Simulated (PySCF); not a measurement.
# Ways to converge the SCF of AlCl⁻, part 2 of 2

PySCF 2.14.0; each run moves one setting of the base script, with the edits that it forces. Earlier steps stand in the parts before.

## (4) Cycle limit 200

Run 2 changes cycle limit: 50 → 200.

input.py

```python
from pyscf import gto, scf, mcscf, mrpt

mol = gto.M(
    atom='Al 0 0 0; Cl 0 0 2.038',
    basis='3-21g',
    charge=-1,
    spin=1,
    verbose=4,
)
mf = scf.ROHF(mol)
mf.max_cycle = 200
mf.kernel()
mc = mcscf.CASSCF(mf, 5, 7)
mc.kernel()
mc.analyze()
mrpt.NEVPT(mc).kernel()
mf.dip_moment()
print('orbital energies (hartree):', mf.mo_energy[..., max(0, mol.nelec[1]-3):mol.nelec[0]+3].round(4))
```

Command:

```sh
$ OMP_NUM_THREADS=1 python input.py
```

Standard output:

```text
[... 29 set-up lines left out, the same as in an earlier log ...]
SCF conv_tol = 1e-09
[... 1 set-up line left out, the same as in an earlier log ...]
SCF max_cycles = 200
[... 3 set-up lines left out, the same as in an earlier log ...]
Set gradient conv threshold to 3.16228e-05
init E= -697.499321508243

WARN: HOMO 0.0222570083275364 >= LUMO 0.0222570083275338

cycle= 1 E= -697.901410360506  delta_E= -0.402  |g|= 0.213  |ddm|= 1.24
  HOMO = 0.153317849485261  LUMO = 0.243123267585854  gap/eV = 2.44373
cycle= 2 E= -697.918214615336  delta_E= -0.0168  |g|= 0.0815  |ddm|= 0.375
  HOMO = 0.14935459244626  LUMO = 0.239395401018565  gap/eV = 2.45014
cycle= 3 E= -697.920366437961  delta_E= -0.00215  |g|= 0.0132  |ddm|= 0.0913
  HOMO = 0.146225600861218  LUMO = 0.236877774154196  gap/eV = 2.46677
cycle= 4 E= -697.920583736897  delta_E= -0.000217  |g|= 0.00213  |ddm|= 0.0556
  HOMO = 0.146895995440921  LUMO = 0.237375372195033  gap/eV = 2.46207
cycle= 5 E= -697.920590520207  delta_E= -6.78e-06  |g|= 0.000416  |ddm|= 0.0104
  HOMO = 0.146845863723135  LUMO = 0.237326216270413  gap/eV = 2.46210
cycle= 6 E= -697.920590780056  delta_E= -2.6e-07  |g|= 7.67e-05  |ddm|= 0.00205
  HOMO = 0.146861801458698  LUMO = 0.237337447628555  gap/eV = 2.46197
cycle= 7 E= -697.920590786829  delta_E= -6.77e-09  |g|= 1.4e-05  |ddm|= 0.000259
  HOMO = 0.146860299878328  LUMO = 0.237336197193493  gap/eV = 2.46197
cycle= 8 E= -697.920590787041  delta_E= -2.11e-10  |g|= 2.2e-06  |ddm|= 4.05e-05
  HOMO = 0.146860400791313  LUMO = 0.237336283695752  gap/eV = 2.46197
Extra cycle  E= -697.920590787047  delta_E= -6.14e-12  |g|= 8.79e-07  |ddm|= 5.91e-06
converged SCF energy = -697.920590787047

******** <class 'pyscf.mcscf.mc1step.CASSCF'> ********
CAS (4e+3e, 5o), ncore = 12, nvir = 9
max_cycle_macro = 50
max_cycle_micro = 4
conv_tol = 1e-07
conv_tol_grad = None
orbital rotation max_stepsize = 0.02
orbital rotation threshold for CI restart = 0.01
augmented hessian ah_max_cycle = 30
augmented hessian ah_conv_tol = 1e-12
augmented hessian ah_linear dependence = 1e-14
augmented hessian ah_level shift = 1e-08
augmented hessian ah_start_tol = 2.5
augmented hessian ah_start_cycle = 3
augmented hessian ah_grad_trust_region = 3
kf_trust_region = 3
kf_interval = 4
ci_response_space = 4
ci_grad_trust_region = 3
with_dep4 0
natorb = False
canonicalization = True
sorting_mo_energy = False
ao2mo_level = 2
internal_rotation = False
******** <class 'pyscf.fci.direct_spin1.FCISolver'> ********
max. cycles = 50
conv_tol = 1e-08
davidson only = False
linear dependence = 1e-12
level shift = 0.001
max iter space = 12
nroots = 1
pspace_size = 400
spin = None
CASCI E = -697.926614791443  S^2 = 0.7500000
Set conv_tol_grad to 0.000316228
macro iter   1 ( 21 JK    4 micro), CASSCF E = -697.931441904831  dE = -4.82711339e-03  S^2 = 0.7500000
               |grad[o]|=0.0105  |grad[c]|=0.00862  |ddm|=0.0312  |maxRot[o]|=0.315
macro iter   2 ( 21 JK    4 micro), CASSCF E = -697.932276907417  dE = -8.35002586e-04  S^2 = 0.7500000
               |grad[o]|=0.0062  |grad[c]|=0.00475  |ddm|=0.0032  |maxRot[o]|=0.118
macro iter   3 ( 17 JK    4 micro), CASSCF E = -697.932481585500  dE = -2.04678083e-04  S^2 = 0.7500000
               |grad[o]|=0.00444  |grad[c]|=0.00589  |ddm|=0.00408  |maxRot[o]|=0.103
macro iter   4 (  7 JK    2 micro), CASSCF E = -697.932530277898  dE = -4.86923972e-05  S^2 = 0.7500000
               |grad[o]|=0.0019  |grad[c]|=0.00033  |ddm|=0.00309  |maxRot[o]|=0.0699
macro iter   5 (  6 JK    2 micro), CASSCF E = -697.932546399940  dE = -1.61220426e-05  S^2 = 0.7500000
               |grad[o]|=0.000859  |grad[c]|=0.00153  |ddm|=0.000946  |maxRot[o]|= 0.05
macro iter   6 (  3 JK    1 micro), CASSCF E = -697.932548136272  dE = -1.73633202e-06  S^2 = 0.7500000
               |grad[o]|=0.00027  |grad[c]|=0.000392  |ddm|=0.000287  |maxRot[o]|= 0.02
macro iter   7 (  3 JK    1 micro), CASSCF E = -697.932548156220  dE = -1.99478336e-08  S^2 = 0.7500000
               |grad[o]|=3.88e-05  |grad[c]|=4.7e-05  |ddm|=9.36e-05  |maxRot[o]|=0.0016
1-step CASSCF converged in   7 macro ( 78 JK  18 micro) steps
CASSCF canonicalization
Density matrix diagonal elements [1.9996547  1.9990688  1.94574072 1.00033007 0.05520571]
CASSCF energy = -697.932548156220
CASCI E = -697.932548156220  E(CI) = -7.27942668112098  S^2 = 0.7500000
Natural occ [1.99967539 1.99906972 1.94574072 1.00030939 0.05520479]
Natural orbital (expansion on meta-Lowdin AOs) in CAS space
               #1        #2        #3        #4        #5
0 Al 1s          0.00000   0.00000  -0.00444   0.00000  -0.00000
0 Al 2s         -0.00000  -0.00000   0.02933  -0.00000  -0.00000
0 Al 3s          0.00000  -0.00000   0.91831  -0.00000  -0.00000
0 Al 4s          0.00000   0.00000   0.13288   0.00000  -0.00000
0 Al 2px        -0.00549  -0.02158  -0.00000  -0.00057  -0.00490
0 Al 2py        -0.02878   0.00412   0.00000  -0.00298   0.00094
0 Al 2pz        -0.00000   0.00000  -0.00137   0.00000   0.00000
0 Al 3px         0.04074   0.22763  -0.00000   0.17980   0.94796
0 Al 3py         0.21357  -0.04342   0.00000   0.94256  -0.18083
0 Al 3pz         0.00000  -0.00000  -0.36047   0.00000  -0.00000
0 Al 4px        -0.00172  -0.00479  -0.00000   0.03317  -0.10031
0 Al 4py        -0.00902   0.00091   0.00000   0.17391   0.01913
0 Al 4pz         0.00000   0.00000  -0.01185   0.00000   0.00000
1 Cl 1s          0.00000  -0.00000   0.00053   0.00000  -0.00000
1 Cl 2s          0.00000  -0.00000  -0.00318  -0.00000   0.00000
1 Cl 3s         -0.00000  -0.00000  -0.06220  -0.00000   0.00000
1 Cl 4s         -0.00000   0.00000  -0.01673  -0.00000   0.00000
1 Cl 2px        -0.00171  -0.00740   0.00000  -0.00040  -0.00167
1 Cl 2py        -0.00898   0.00141  -0.00000  -0.00208   0.00032
1 Cl 2pz         0.00000  -0.00000   0.00253  -0.00000  -0.00000
1 Cl 3px         0.18273   0.95477  -0.00000  -0.03950  -0.22416
1 Cl 3py         0.95794  -0.18213   0.00000  -0.20709   0.04276
1 Cl 3pz        -0.00000   0.00000   0.05414  -0.00000  -0.00000
1 Cl 4px         0.00485   0.03066  -0.00000  -0.01099  -0.07703
1 Cl 4py         0.02542  -0.00585   0.00000  -0.05761   0.01469
1 Cl 4pz         0.00000   0.00000   0.03136   0.00000  -0.00000
<mo_coeff-mcscf|mo_coeff-hf>  1      1        1.00000000
<mo_coeff-mcscf|mo_coeff-hf>  2      2        0.99999999
<mo_coeff-mcscf|mo_coeff-hf>  3      3        1.00000000
<mo_coeff-mcscf|mo_coeff-hf>  4      4        1.00000000
<mo_coeff-mcscf|mo_coeff-hf>  5      5        0.99999657
<mo_coeff-mcscf|mo_coeff-hf>  6      6        0.99999043
<mo_coeff-mcscf|mo_coeff-hf>  7      7        0.99999479
<mo_coeff-mcscf|mo_coeff-hf>  8      8        0.99999937
<mo_coeff-mcscf|mo_coeff-hf>  9      9        0.99977293
<mo_coeff-mcscf|mo_coeff-hf>  10     10       0.99958119
<mo_coeff-mcscf|mo_coeff-hf>  11     11       0.99941090
<mo_coeff-mcscf|mo_coeff-hf>  12     12       0.95657210
<mo_coeff-mcscf|mo_coeff-hf>  13     13       0.99957161
<mo_coeff-mcscf|mo_coeff-hf>  14     14       0.99976953
<mo_coeff-mcscf|mo_coeff-hf>  15     15       0.95602450
<mo_coeff-mcscf|mo_coeff-hf>  16     16       0.99999810
<mo_coeff-mcscf|mo_coeff-hf>  17     17       0.91633325
<mo_coeff-mcscf|mo_coeff-hf>  17     21       0.40038969
<mo_coeff-mcscf|mo_coeff-hf>  18     18       0.99994477
<mo_coeff-mcscf|mo_coeff-hf>  19     19       0.99989849
<mo_coeff-mcscf|mo_coeff-hf>  20     17      -0.40039651
<mo_coeff-mcscf|mo_coeff-hf>  20     21       0.91634177
<mo_coeff-mcscf|mo_coeff-hf>  21     20       0.99999809
<mo_coeff-mcscf|mo_coeff-hf>  22     22       0.99991899
<mo_coeff-mcscf|mo_coeff-hf>  23     23       0.99999890
<mo_coeff-mcscf|mo_coeff-hf>  24     24       0.99998913
<mo_coeff-mcscf|mo_coeff-hf>  25     25       0.99999995
<mo_coeff-mcscf|mo_coeff-hf>  26     26       0.99999795
** Largest CI components **
  [alpha occ-orbitals] [beta occ-orbitals]            CI coefficient
  [0 1 2 3]            [0 1 2]                         0.985993048422
  [0 1 3 4]            [0 1 4]                         0.164701166493
 ** Mulliken pop on meta-lowdin orthogonal AOs  **
 ** Mulliken pop  **
pop of  0 Al 1s           2.00000
pop of  0 Al 2s           1.99988
pop of  0 Al 3s           1.75136
pop of  0 Al 4s           0.04683
pop of  0 Al 2px          1.99991
pop of  0 Al 2py          1.99995
pop of  0 Al 2pz          1.99966
pop of  0 Al 3px          0.18905
pop of  0 Al 3py          0.98572
pop of  0 Al 3pz          0.52364
pop of  0 Al 4px          0.00176
pop of  0 Al 4py          0.03047
pop of  0 Al 4pz          0.01028
pop of  1 Cl 1s           1.99999
pop of  1 Cl 2s           1.99972
pop of  1 Cl 3s           1.81281
pop of  1 Cl 4s           0.00293
pop of  1 Cl 2px          1.99994
pop of  1 Cl 2py          1.99995
pop of  1 Cl 2pz          1.99991
pop of  1 Cl 3px          1.89439
pop of  1 Cl 3py          1.94595
pop of  1 Cl 3pz          1.79581
pop of  1 Cl 4px          0.00242
pop of  1 Cl 4py          0.00473
pop of  1 Cl 4pz          0.00292
 ** Mulliken atomic charges  **
charge of    0Al =     -0.53852
charge of    1Cl =     -0.46148
Mulliken spin population analysis on meta-Lowdin AOs:
 ** Mulliken pop on meta-lowdin orthogonal AOs  **
 ** Mulliken pop  **
pop of  0 Al 1s           0.00000
pop of  0 Al 2s          -0.00000
pop of  0 Al 3s           0.00000
pop of  0 Al 4s           0.00000
pop of  0 Al 2px          0.00000
pop of  0 Al 2py          0.00001
pop of  0 Al 2pz         -0.00000
pop of  0 Al 3px          0.03561
pop of  0 Al 3py          0.88817
pop of  0 Al 3pz         -0.00000
pop of  0 Al 4px          0.00111
pop of  0 Al 4py          0.03023
pop of  0 Al 4pz          0.00000
pop of  1 Cl 1s           0.00000
pop of  1 Cl 2s          -0.00000
pop of  1 Cl 3s           0.00000
pop of  1 Cl 4s           0.00000
pop of  1 Cl 2px          0.00000
pop of  1 Cl 2py          0.00000
pop of  1 Cl 2pz          0.00000
pop of  1 Cl 3px         -0.00159
pop of  1 Cl 3py          0.04305
pop of  1 Cl 3pz          0.00000
pop of  1 Cl 4px          0.00009
pop of  1 Cl 4py          0.00332
pop of  1 Cl 4pz          0.00000
 ** Mulliken atomic charges  **
charge of    0Al =     12.04488
charge of    1Cl =     16.95512
spop of 0 Al 1s         0.00000
spop of 0 Al 2s        -0.00000
spop of 0 Al 3s         0.00000
spop of 0 Al 4s         0.00000
spop of 0 Al 2px        0.00000
spop of 0 Al 2py        0.00001
spop of 0 Al 2pz       -0.00000
spop of 0 Al 3px        0.03561
spop of 0 Al 3py        0.88817
spop of 0 Al 3pz       -0.00000
spop of 0 Al 4px        0.00111
spop of 0 Al 4py        0.03023
spop of 0 Al 4pz        0.00000
spop of 1 Cl 1s         0.00000
spop of 1 Cl 2s        -0.00000
spop of 1 Cl 3s         0.00000
spop of 1 Cl 4s         0.00000
spop of 1 Cl 2px        0.00000
spop of 1 Cl 2py        0.00000
spop of 1 Cl 2pz        0.00000
spop of 1 Cl 3px       -0.00159
spop of 1 Cl 3py        0.04305
spop of 1 Cl 3pz        0.00000
spop of 1 Cl 4px        0.00009
spop of 1 Cl 4py        0.00332
spop of 1 Cl 4pz        0.00000
Mulliken atomic spins:
spin of  0Al =      0.95512
spin of  1Cl =      0.04488

******** <class 'pyscf.mrpt.nevpt2.NEVPT'> ********
NEVPT2 (4e+3e, 5o), ncore = 12, nvir = 9
root = 0
Natural occ [1.99967539 1.99906972 1.94574072 1.00030939 0.05520479]
Natural orbital (expansion on meta-Lowdin AOs) in CAS space
               #1        #2        #3        #4        #5
0 Al 1s          0.00000   0.00000  -0.00444   0.00000  -0.00000
0 Al 2s         -0.00000  -0.00000   0.02933  -0.00000  -0.00000
0 Al 3s          0.00000  -0.00000   0.91831  -0.00000  -0.00000
0 Al 4s          0.00000   0.00000   0.13288   0.00000  -0.00000
0 Al 2px        -0.00549  -0.02158  -0.00000  -0.00057  -0.00490
0 Al 2py        -0.02878   0.00412   0.00000  -0.00298   0.00094
0 Al 2pz        -0.00000   0.00000  -0.00137   0.00000   0.00000
0 Al 3px         0.04074   0.22763  -0.00000   0.17980   0.94796
0 Al 3py         0.21357  -0.04342   0.00000   0.94256  -0.18083
0 Al 3pz         0.00000  -0.00000  -0.36047   0.00000  -0.00000
0 Al 4px        -0.00172  -0.00479  -0.00000   0.03317  -0.10031
0 Al 4py        -0.00902   0.00091   0.00000   0.17391   0.01913
0 Al 4pz         0.00000   0.00000  -0.01185   0.00000   0.00000
1 Cl 1s          0.00000  -0.00000   0.00053   0.00000  -0.00000
1 Cl 2s          0.00000  -0.00000  -0.00318  -0.00000   0.00000
1 Cl 3s         -0.00000  -0.00000  -0.06220  -0.00000   0.00000
1 Cl 4s         -0.00000   0.00000  -0.01673  -0.00000   0.00000
1 Cl 2px        -0.00171  -0.00740   0.00000  -0.00040  -0.00167
1 Cl 2py        -0.00898   0.00141  -0.00000  -0.00208   0.00032
1 Cl 2pz         0.00000  -0.00000   0.00253  -0.00000  -0.00000
1 Cl 3px         0.18273   0.95477  -0.00000  -0.03950  -0.22416
1 Cl 3py         0.95794  -0.18213   0.00000  -0.20709   0.04276
1 Cl 3pz        -0.00000   0.00000   0.05414  -0.00000  -0.00000
1 Cl 4px         0.00485   0.03066  -0.00000  -0.01099  -0.07703
1 Cl 4py         0.02542  -0.00585   0.00000  -0.05761   0.01469
1 Cl 4pz         0.00000   0.00000   0.03136   0.00000  -0.00000
<CAS-nat-orb|mo-hf>  13     13       0.99956131
<CAS-nat-orb|mo-hf>  14     14       0.99976928
<CAS-nat-orb|mo-hf>  15     15       0.95602450
<CAS-nat-orb|mo-hf>  16     16       0.99998781
<CAS-nat-orb|mo-hf>  17     17       0.91633306
<CAS-nat-orb|mo-hf>  17     21       0.40038947
Sr    (-1)',   E = -0.00448539551788
Si    (+1)',   E = -0.00000518488215
Sijrs (0)  ,   E = -0.01686597971450
Sijr  (+1) ,   E = -0.00158426111836
Srsi  (-1) ,   E = -0.02148949432173
Srs   (-2) ,   E = -0.01555323937536
Sij   (+2) ,   E = -0.00016124671784
Sir   (0)' ,   E = -0.00432992258842
Nevpt2 Energy = -0.064474724236243

WARN: System has nonzero charge -1; the dipole moment is origin-dependent.
Location of origin: [0. 0. 0.]

Dipole moment(X, Y, Z, Debye): -0.00000, -0.00000, -2.29924
orbital energies (hartree): [-0.2747 -0.2734 -0.1083  0.1469  0.2373  0.3115  0.5049]
```

Wall time 1.9 s (1 thread of Intel Xeon Platinum 8488C, shared host).

Outcome: E(SCF) = -697.920591 Eh (no change), 8 cycles, E(CAS) − E(SCF) = -0.01196 Eh, NEVPT2 = -0.06447 Eh.

Natural occupations of the active orbitals: 2.00, 2.00, 1.95, 1.00, 0.06. All lie within 0.1 of a whole number.

## (5) Comparison

This closing draws on all 2 parts.

| run | E(SCF) (hartree) | from base (eV) | cycles | after the SCF |
| --- | --- | --- | --- | --- |
| base | -697.920591 | 0 | 8 | NEVPT2 correlation -2.080 eV (from the SCF energy, the CASSCF gain included) |
| convergence threshold 0.001 hartree | -697.920590 | 0.0000 | 4 | NEVPT2 correlation -2.080 eV (from the SCF energy, the CASSCF gain included) |
| cycle limit 200 | -697.920591 | 0.0000 | 8 | NEVPT2 correlation -2.080 eV (from the SCF energy, the CASSCF gain included) |

Wall time on 1 thread of Intel Xeon Platinum 8488C, shared host, start-up included: base 2.2 s; convergence threshold 0.001 hartree 2.7 s; cycle limit 200 1.9 s.

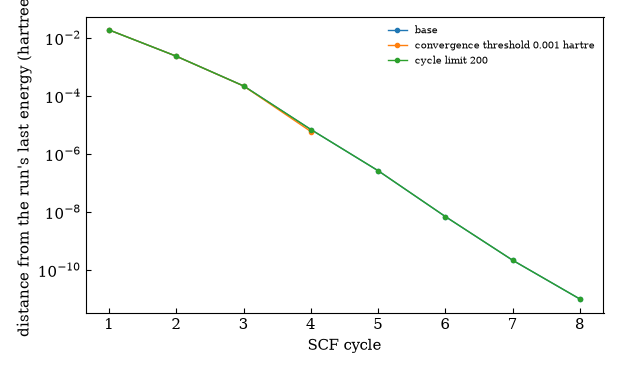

How each run approaches its own final energy.

What this shows: The SCF energy stays the same, to the digits that matter, with convergence threshold 0.001 hartree or cycle limit 200.
